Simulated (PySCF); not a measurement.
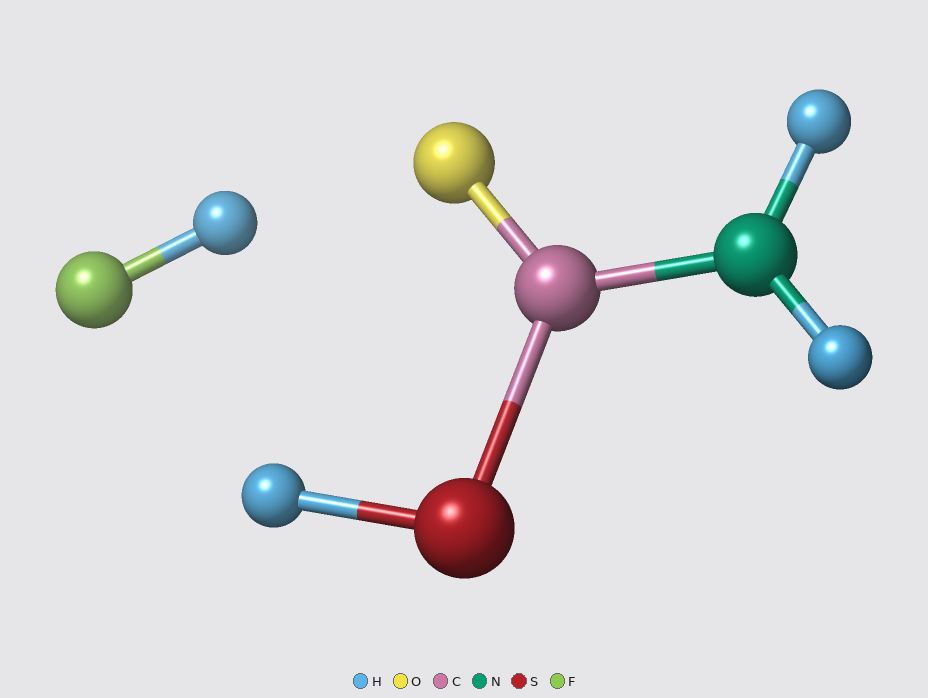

Source: calculation with PySCF.

Every bond is drawn as one stick, whatever its order.

Question: Count the atoms of each element.

Answer: CH4FNOS, 9 atoms: 1 carbon, 4 hydrogen, 1 fluorine, 1 nitrogen, 1 oxygen and 1 sulfur. Judged by distances it falls into 2 fragments: HF, CH3NOS.

Question: How many atoms are distinct by symmetry?

Answer: 9: 1 H, 1 O, 1 C, 1 N, 1 S, 1 H, 1 F, 1 H, 1 H.

Question: Give the symmetry (Schoenflies symbol).

Answer: Cs.

Question: How many bonds of each kind are drawn?

Answer: 2 N–H, 1 C–S, 1 C–O, 1 F–H, 1 C–N, 1 S–H. Sticks follow a distance rule.

The PBE0-D4/def2-TZVP run behind this (9 atoms in its input) took 2.7 min (wall time) on 4 threads of Arm Neoverse V1. The host was shared with other jobs.
